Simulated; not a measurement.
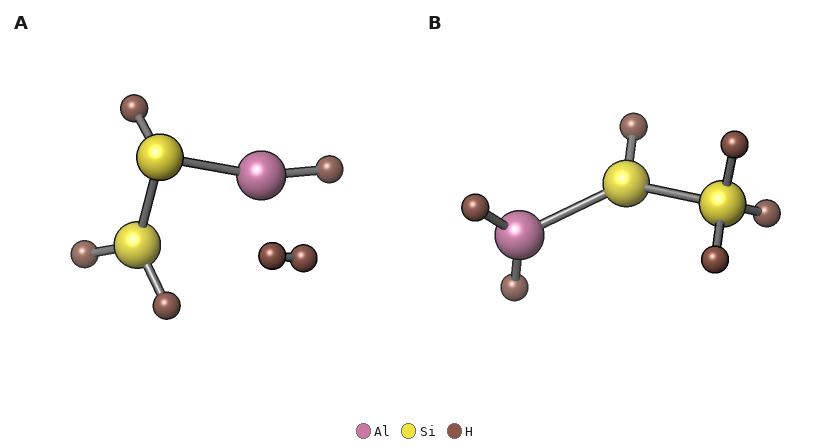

2 stationary structures of one formula. Charge +1, singlet. Geometries: PBE0-D4/def2-TZVP. Electronic energies: RHF-CCSD(T) (frozen core)/def2-TZVPP, without zero-point energy. No frequency run is at hand to confirm each as a minimum. Each is one conformer, not always the lowest.

Question: Which is lowest in energy, and by how much?

Answer: B is lowest; A lies 53.4 kJ/mol above it.

Give E(B) − E(A) in kJ/mol at these levels too: PBE0-D4/def2-TZVPP; RHF-CCSD(T) (frozen core)/def2-TZVPP; B3LYP-D4/def2-TZVPP; r2SCAN-D4/def2-TZVPP; PBE-D4/def2-TZVPP; PBE0-D4/def2-TZVP; ωB97M-V/def2-TZVPP.

| level | E(B) − E(A) (kJ/mol) |
| --- | --- |
| PBE0-D4/def2-TZVPP | −44.2 |
| RHF-CCSD(T) (frozen core)/def2-TZVPP | −53.4 |
| B3LYP-D4/def2-TZVPP | −57.2 |
| r2SCAN-D4/def2-TZVPP | −40.0 |
| PBE-D4/def2-TZVPP | −27.4 |
| PBE0-D4/def2-TZVP | −45.0 |
| ωB97M-V/def2-TZVPP | −57.0 |

Cost: 14 timed runs behind this (inputs of 9 atoms) took 2.3 to 71 s of wall time each (median 5.1 s), on 2 threads of Arm Neoverse V1. The hosts were shared, so the times are rough. The program was a development build.
